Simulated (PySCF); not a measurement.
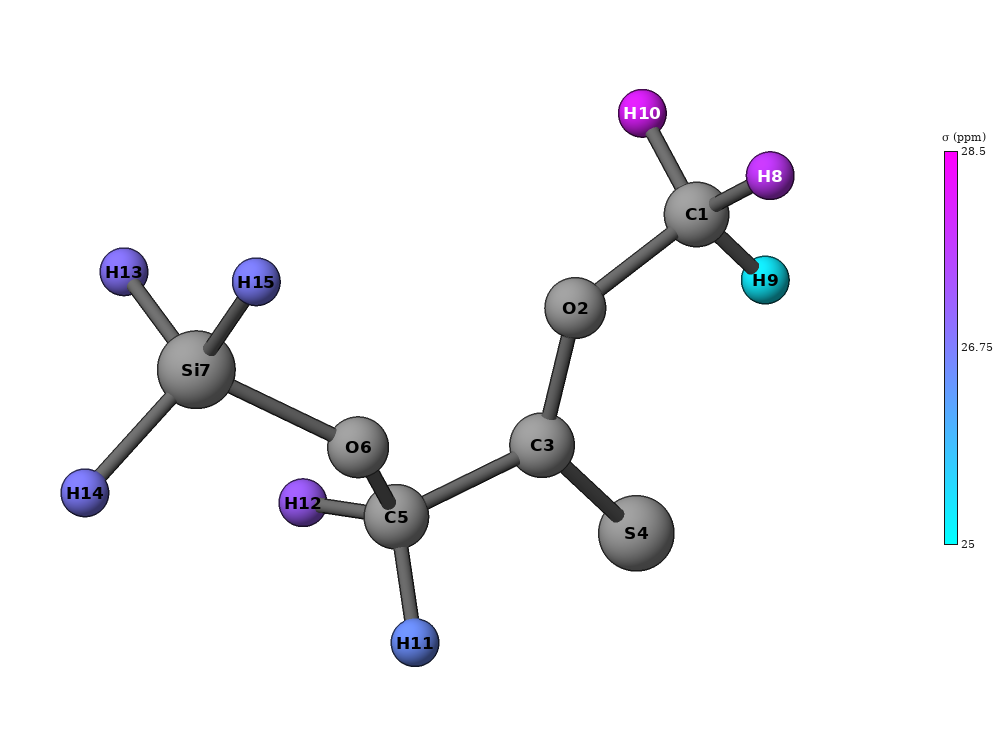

Atoms are coloured by their isotropic NMR shieldings (H only, the others grey). Geometry: an image of a reaction path computed with GFN2-xTB, not a minimum. Level of theory: GIAO PBE0/pcSseg-1 NMR shielding, non-relativistic, gas phase (PySCF 2.14.0).

Give the isotropic NMR shieldings of the H atoms atom by atom.

```
atom  σ (ppm)
  H8    27.71
  H9    25.25
 H10    28.05
 H11    26.51
 H12    27.20
 H13    26.88
 H14    26.77
 H15    26.75
```

Cost: the PBE0/pcSseg-1 NMR shielding run behind this (15 atoms in its input) needed 31 s (wall time) on one thread of Arm Neoverse N1, with a peak memory of 0.81 GiB. The host was shared with other jobs, which can slow a run.
